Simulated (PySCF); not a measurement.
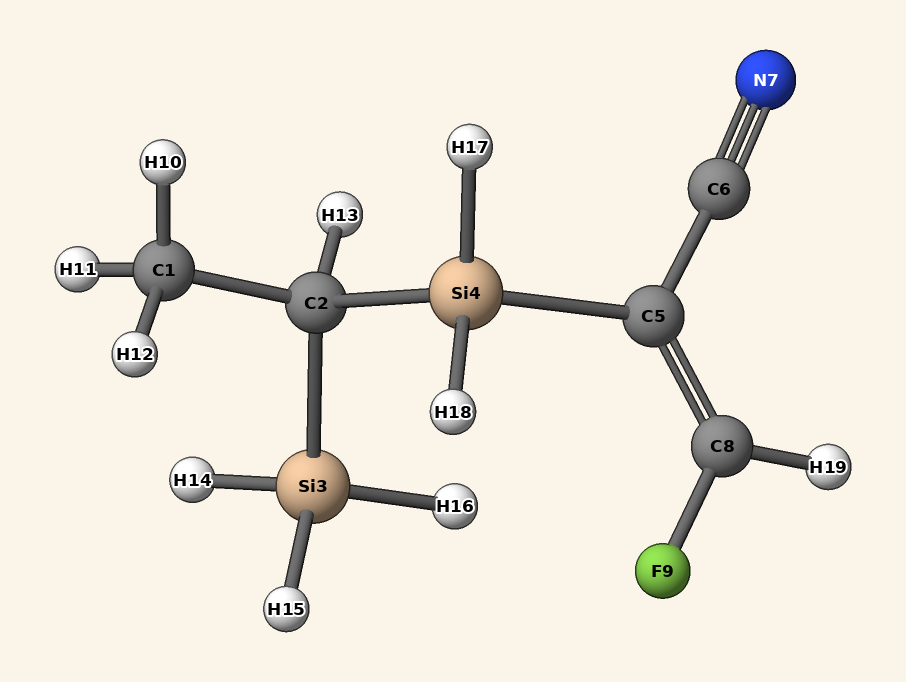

The questions are on IAO charges. The computed structure is the end point of a GFN2-xTB optimisation. No frequency run is at hand to confirm it as a minimum. Method: PBE0/pcSseg-1, gas phase (PySCF 2.14.0).

**Which atom carries the highest charge (most positive or least negative)?**

Si4 (0.77 e).

**And the lowest?**

C2 (−0.64 e).

List the IAO charges.

| atom | value (e) |
| --- | --- |
| C1 | −0.41 |
| C2 | −0.64 |
| Si3 | 0.59 |
| Si4 | 0.77 |
| C5 | −0.37 |
| C6 | 0.14 |
| N7 | −0.25 |
| C8 | 0.21 |
| F9 | −0.25 |
| H10 | 0.14 |
| H11 | 0.15 |
| H12 | 0.14 |
| H13 | 0.16 |
| H14 | −0.11 |
| H15 | −0.12 |
| H16 | −0.12 |
| H17 | −0.11 |
| H18 | −0.11 |
| H19 | 0.17 |

The geometry is semi-empirical. Around Si such bond lengths and angles can be off by a tenth of an ångström or more and by several degrees, and values that hang on the shape move with them.

Run time: the PBE0/pcSseg-1 NMR shielding run behind this (19 atoms in its input) took 28 s on one thread of AMD EPYC 9R45, with a peak memory of 1 GiB. The host was shared with other jobs, which can slow a run.
